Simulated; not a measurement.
Consider C2H4AuNS.

Input

```
crystal:
  periodic: [false, false, false]
  atoms:
    - {symbol: Au, position_ang: [0.097365, 0.049126, -2.238948]}
    - {symbol: N, position_ang: [0.118738, 0.048236, -0.227581]}
    - {symbol: C, position_ang: [0.128229, 0.050235, 0.941705]}
    - {symbol: C, position_ang: [0.145122, 0.057198, 2.391996]}
    - {symbol: H, position_ang: [1.054807, 0.573562, 2.759252]}
    - {symbol: H, position_ang: [0.143985, -0.980126, 2.783684]}
    - {symbol: H, position_ang: [-0.745812, 0.587265, 2.785245]}
    - {symbol: S, position_ang: [0.146071, 0.086267, -4.511850]}
    - {symbol: H, position_ang: [-1.088517, -0.471763, -4.683512]}
basis:
  gaussian: {orbitals: def2-TZVP, initial_orbitals: start.molden}
hamiltonian: {xc: pbe0, dispersion: d4}
scf: {omitted_lower_state_checks: [starts]}
output: {orbitals: {seedname: orbitals}}
```

Run with:

```sh
dft run in.yaml --threads 4 --pin off --events-out ev --progress --plain --max-ram 3916MiB
```

Geometry: PBE-D4/def2-SVP; core potentials replace the inner electrons of Au.

Computed with an electronic-structure code, RKS PBE0-D4/def2-TZVP.

> What will maps of the electron density and electron localisation function show?

C–N (1.17 Å): ρ at the midpoint is about 3.5 e/Å³; the ELF peaks at about 0.85 between the atoms; a short, multiple covalent bond.
C–C (1.45 Å): ρ is about 1.8 e/Å³ halfway; the ELF peaks at about 0.95 between the atoms; localised, covalent bonding.
Au–N (2.01 Å): ρ is about 0.86 e/Å³ halfway; the ELF peaks at about 0.90 in the valence shell of N, 0.6 Å from its nucleus, and is about 0.15 at the midpoint.
Au–S (2.27 Å): ρ is about 0.79 e/Å³ halfway; the ELF peaks at about 0.80 in the valence shell of S, 0.9 Å from its nucleus, and is about 0.45 at the midpoint.

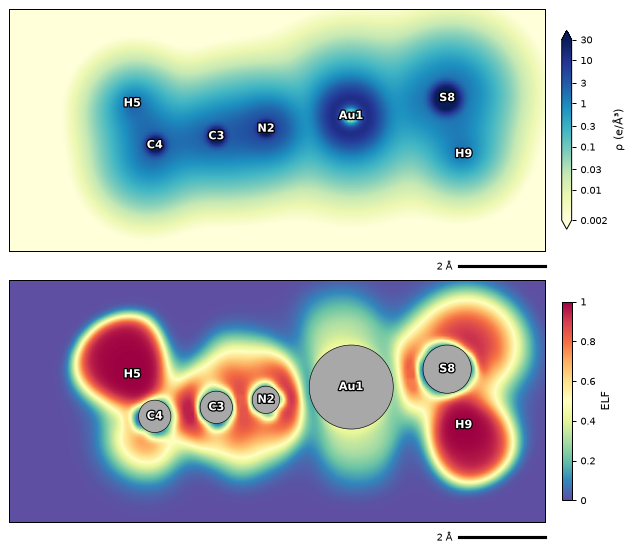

Computed electron density and electron localisation function on the plane of atoms C3, C4 and H5, in this order. Grey discs cover the atomic cores in the ELF map. 

Cost: the PBE0-D4/def2-TZVP single point behind this (9 atoms in its input) took 1.6 s on 4 threads of Intel Xeon Platinum 8581C. The host was shared, so the time is rough. The program was a development build.
